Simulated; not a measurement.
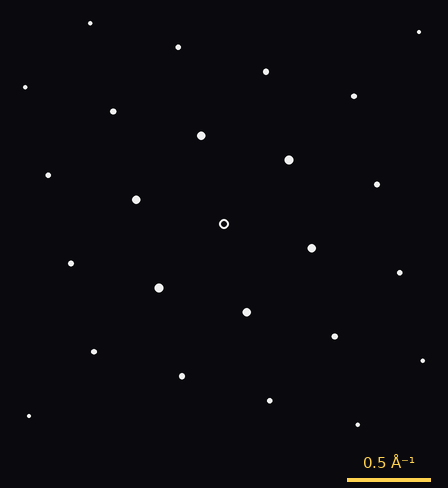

Computed electron diffraction pattern, 200 kV, single scattering only, B = 0.5 Å².

It belongs to NaPaO₂, space group R-3m (No. 166), a = 3.64 Å, c = 22.72 Å (hexagonal axes). Structure: coordinates from a relaxation at fixed volume with DFT PBEsol, scalar-relativistic, plane waves, PAW; the starting structure was generated, so it need not be a known form of this composition.

Q: Which low-index zone axis gives this pattern?

A: The spots form a hexagonal net with both shortest vectors at d = 1.82 Å, 60.0° apart. They index as 2 -1 0 and 1 1 0, so the zone axis is [001]. The zone [121] gives nearly the same net, so geometry alone does not settle it; this pattern was computed for [001].

Q: Which reflections of this zone are missing, and why?

A: The lattice centring (R) removes all reflections that break −h + k + l = 3n.

A run of the PBEsol fixed-volume relaxation behind this (4 atoms in its input) needed 43 s of wall time on 4 threads of Arm Neoverse V1, with a peak memory of 0.77 GiB. The host was shared with other jobs. The program was a development build.
